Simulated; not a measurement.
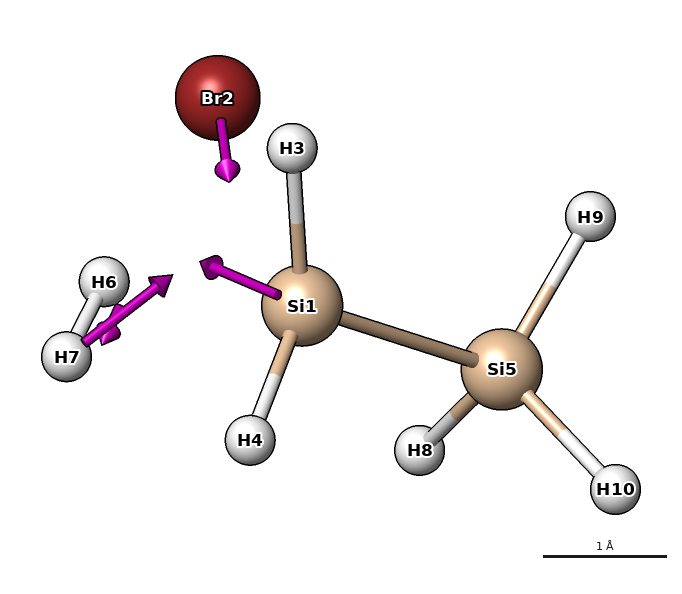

Arrows show the forces on the atoms, 0.9 Å of arrow for 1 eV/Å; forces under a tenth of the largest aren't drawn. Level of theory: PBE0-D4/def2-SVP.

> Which bond do the forces act along most?

H6–H7, now 0.894 Å: the forces pull its atoms together, so a first step downhill shortens it.

List the force components in the frame of the picture (x right, y up, z towards the viewer), in eV/Å.

```csv
atom,Fx,Fy,Fz
Si1,−0.72,0.31,−0.78
Br2,0.08,−0.56,0.72
H3,−0.01,−0.01,−0.01
H4,−0.01,−0.02,0.01
Si5,0.01,0.02,−0.01
H6,−0.16,−0.35,0.34
H7,0.82,0.63,−0.29
H8,0.00,0.00,0.01
H9,−0.01,−0.02,0.00
H10,0.00,0.00,0.00
```

A run of the PBE0-D4/def2-SVP calculation behind this (10 atoms in its input) took 69 s on 4 threads of Arm Neoverse V1. The host was shared, and the program was a development build.
